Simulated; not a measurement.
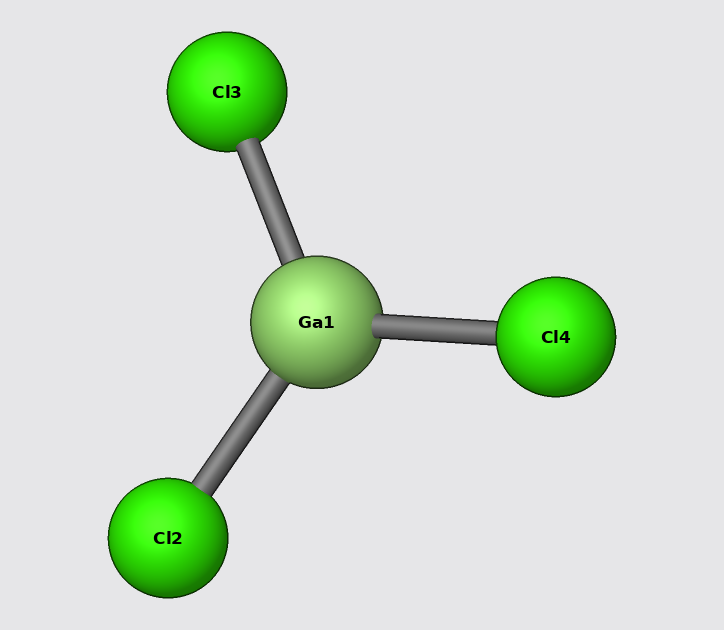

The questions are on Mulliken charges. The geometry was computed by an optimisation with PBE0-D4/def2-TZVP. Level of theory: RKS PBE0-D4/def2-TZVP.

Give the Mulliken charges atom by atom.

```tsv
atom	value (e)
Ga1	0.64
Cl2	−0.21
Cl3	−0.21
Cl4	−0.21
```

Mulliken values depend strongly on the basis set and can even reverse the polarity of a bond.

A run of the PBE0-D4/def2-TZVP vibrational analysis behind this (4 atoms in its input) took 22 s of wall time on 8 threads of Arm Neoverse V2. The host was shared, so the time is rough. The program was a development build.
